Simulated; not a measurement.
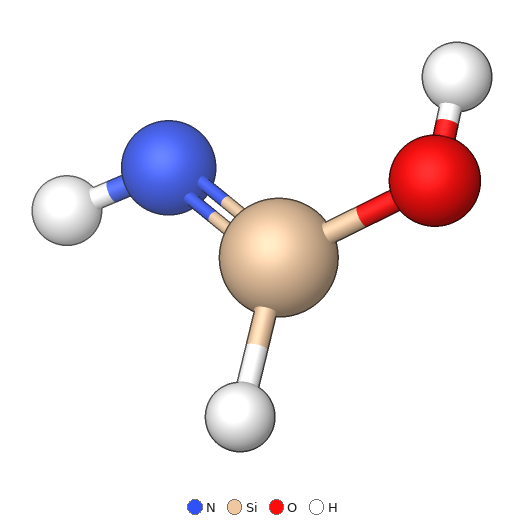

Geometry: moved along internal coordinates away from the minimum. Level of theory: RKS PBE0-D4/def2-TZVPP.

Computed properties:

The species is H3NOSi (`[H]/N=[SiH]/O`).
- dipole moment: 1.62 D
- HOMO energy (Kohn–Sham orbital): −7.18 eV
- LUMO energy (Kohn–Sham orbital): −0.49 eV
- HOMO–LUMO gap: 6.69 eV

The PBE0-D4/def2-TZVPP run behind this (6 atoms in its input) took 2.2 s of wall time on 2 threads (processor not recorded). The program was a development build.
